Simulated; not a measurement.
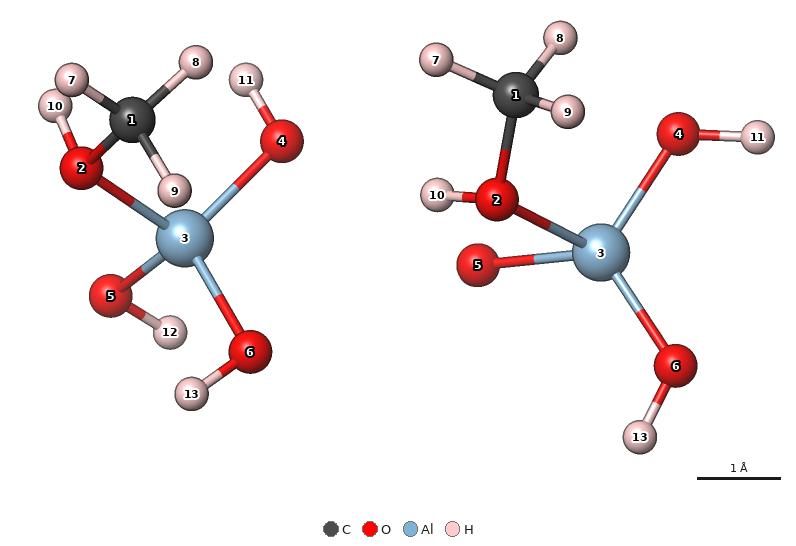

Two geometries of CH$_{7}$AlO$_{4}$ (coarse preliminary run), drawn at one scale. One is the start of a relaxation, the other its converged end. Style: ball-and-stick. Shown from a free direction.

Computed with an electronic-structure code, RKS PBE-D4/def2-SVP. Settings: force threshold 0.03 eV/Å; at most 200 steps.

**Which geometry has the lower energy?**

The right one is the relaxed one. The start comes from a force field. The energy falls by 24.8 kcal/mol in 23 accepted moves (26 points after the start). Largest force component: 4 eV/Å at the start, 0.029 eV/Å at the end. The line search rejected the trial steps at points 4, 7, 11 of the run, counted from 0. The forces were under the threshold at step 8 (counted from 0), but the run went on from there. The largest move after the best rigid fit is that of H11, 1.75 Å. By element the largest moves are H 1.75 Å, O 0.76 Å, C 0.41 Å, Al 0.28 Å. Some distances before and after: Al3–O6 1.852 → 1.730 Å, O2–Al3 1.882 → 1.990 Å, Al3–O5 1.835 → 1.760 Å, C1–H9 1.168 → 1.106 Å. Among the angles between lasting bonds that change: O2–Al3–O5 108.2° → 82.0°, Al3–O5–H12 102.7° → 124.1°, Al3–O2–H10 104.6° → 89.8°. Among other motions, groups turn about O2–Al3 by about 50°, Al3–O6 by about 30°, C1–O2 by about 25°. The run took 34 s on 4 threads of Arm Neoverse V2 (shared host).
